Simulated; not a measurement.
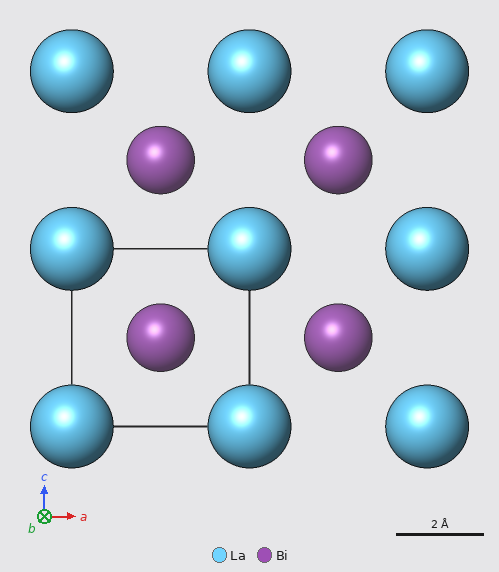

Crystalline LaBi (a generated structure, set up in Pm-3m), before the relaxation. A spheres-only model of the cell of the calculation, repeated 2 × 1 × 2 with one cell outlined, seen along the b axis.

Method: DFT PBE, scalar-relativistic, plane waves, PAW.

Input
```yaml
crystal:
  lattice:
    - [4.11440298, 0.0, 0.0]
    - [0.0, 4.11440298, 0.0]
    - [0.0, 0.0, 4.11440298]
  atoms:
    - { symbol: La, position: [0.0, 0.0, 0.0] }
    - { symbol: Bi, position: [0.5, 0.5, 0.5] }
basis:
  ecutwfc: 420
kpoints:
  mp_grid: { grid: [14, 14, 14] }
hamiltonian:
  xc: pbe
scf:
  occupations: { method: gaussian, width: 0.1 }
output:
  forces: true
  stress: true
  eigenvalues: true
relax:
  adjacent_minimum: "off"
  f_tol: 0.01
  max_steps: 80
  cell: { stress_tol: 0.05 }
```

Command:
```bash
dft run input.yaml --threads 1 --pin off --max-ram 2048MiB --backend cpu --events-out ev --progress --plain --runs-dir out
```

> Predict the outcome.

The energy falls by 21.4 meV per cell of the calculation in 2 accepted moves (3 points after the start). All forces vanish by symmetry, so only the cell relaxes. Pressure: −2.08 GPa at the start and −0.02 GPa at the end. At 1 point the geometry stayed and the basis and grid were re-selected for the new cell (energy shift of 0.3 meV per cell of the calculation at most each time). The atoms keep their places relative to the cell (all moves are under 0.005 Å). The volume changes by −4.5 %, with a = b = c 4.114 → 4.052 Å (−1.5 %). Among the contacts that change: La1–Bi2 3.563 → 3.509 Å. The space group stays Pm-3m (No. 221).

Step by step:

```csv
step,"E − E(0), meV/atom","pressure, GPa","volume, Å³/atom",note
0,0.00,-2.08,34.825,
1,-10.64,0.34,33.016,
2,-10.85,-0.03,33.258,
3,-10.68,-0.02,33.258,"same geometry, new basis"
```

The structure at the end:

```xyz
2
Lattice="4.0518 0.0000 0.0000 0.0000 4.0518 0.0000 0.0000 0.0000 4.0518" Properties=species:S:1:pos:R:3 pbc="T T T"
La    4.0518    4.0518    4.0518
Bi    2.0259    2.0259    2.0259
```

The end point in the same view:

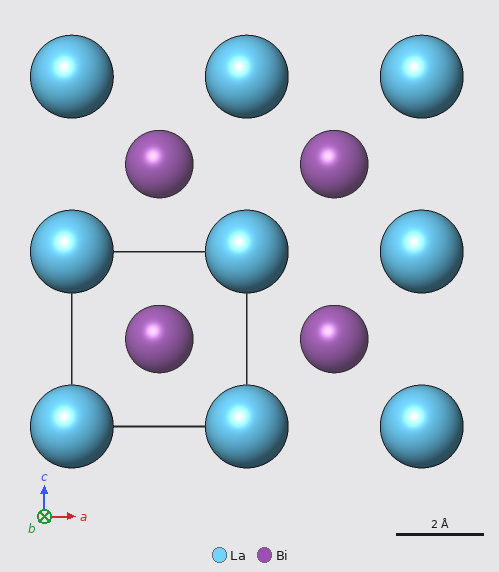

The PBE cell relaxation behind this (2 atoms in its input) took 38 s of wall time on one thread of Intel Xeon Platinum 8259CL (Skylake/Cascade Lake), with a peak memory of 0.52 GiB. The host was shared, and the program was a development build.
